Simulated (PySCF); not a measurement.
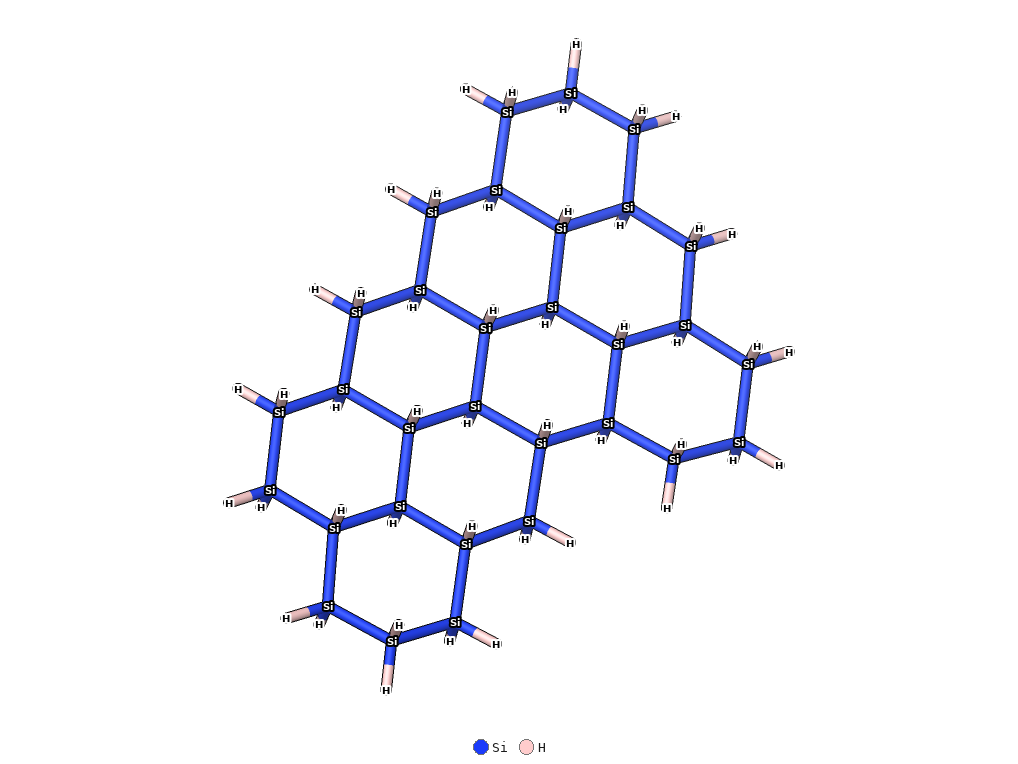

The geometry was computed by an optimisation with GFN2-xTB. No frequency run is at hand to confirm it as a minimum. Method: KT3/pcSseg-1, gas phase (PySCF 2.14.0).

Q: Estimate the LUMO energy (Kohn–Sham orbital).

A: −2.67 eV.

Q: What is the HOMO energy (Kohn–Sham orbital)?

A: −6.28 eV.

Q: Estimate the dipole moment.

A: 0.25 D.

The geometry is semi-empirical. Around Si such bond lengths and angles can be off by a tenth of an ångström or more and by several degrees, and values that hang on the shape move with them.

Run time: the KT3/pcSseg-1 NMR shielding run behind this (77 atoms in its input) took 99 s (wall time) on 4 threads of Arm Neoverse N1, with a peak memory of 1.9 GiB. The host was shared with other jobs.
